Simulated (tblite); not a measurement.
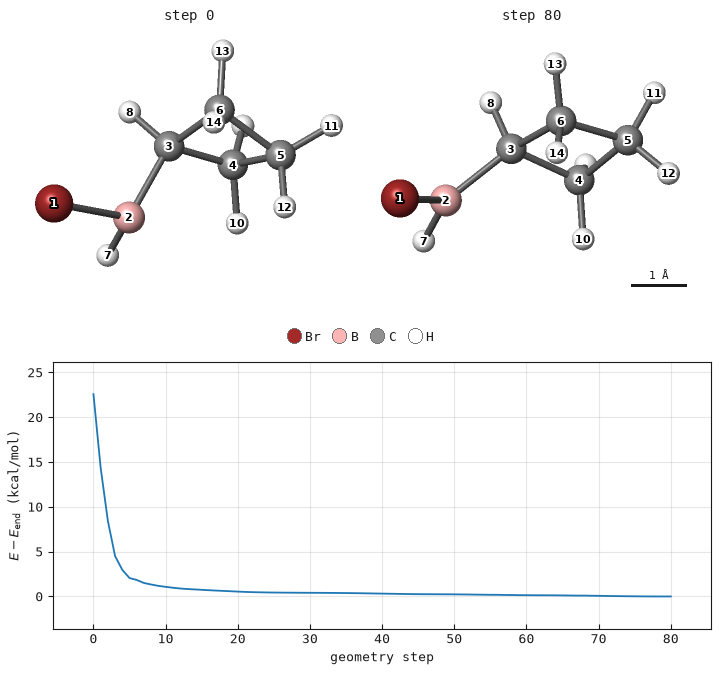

First and last geometry of a relaxation of C$_{4}$H$_{8}$BBr, with the history of the run. The picture is a ball-and-stick view, seen from a free direction.

Method: tblite, GFN2-xTB geometry optimisation, gas phase. 

Read the history and describe the run.

Answer. It converged. The atom that moves furthest after the best rigid fit is an H atom (1.00 Å). Largest moves by element: H 1.00 Å, B 0.62 Å, C 0.32 Å, Br 0.12 Å. Near-neighbour distances that change, for instance: B–Br 2.004 → 1.863 Å, C–C 1.480 → 1.548 Å, C–C 1.500 → 1.552 Å, B–C 1.600 → 1.568 Å. Among the angles between lasting bonds that change: C–B–H 112.7° → 121.4°, C–C–H 117.6° → 109.5°, H–C–H 116.8° → 108.9°. Among other motions, torsion angles change about C–C by about 40°, C–C by about 35°, C–C by about 35°. The energy falls by 22.6 kcal/mol in 80 geometry steps.

```tsv
step	E − E(0), kcal/mol
0	0.00
1	-8.24
2	-14.16
3	-18.08
4	-19.62
5	-20.53
6	-20.74
7	-21.08
8	-21.25
9	-21.40
10	-21.51
14	-21.79
17	-21.92
21	-22.07
25	-22.14
28	-22.16
32	-22.18
36	-22.21
39	-22.25
43	-22.30
47	-22.33
51	-22.35
54	-22.39
58	-22.42
62	-22.45
65	-22.47
69	-22.50
73	-22.55
76	-22.57
80	-22.58
```

Time and hardware: the GFN2-xTB geometry optimisation behind this (14 atoms in its input) took 0.72 s on one thread of Arm Neoverse N1, with a peak memory of 0.18 GiB. The host was shared with other jobs, which can slow a run.
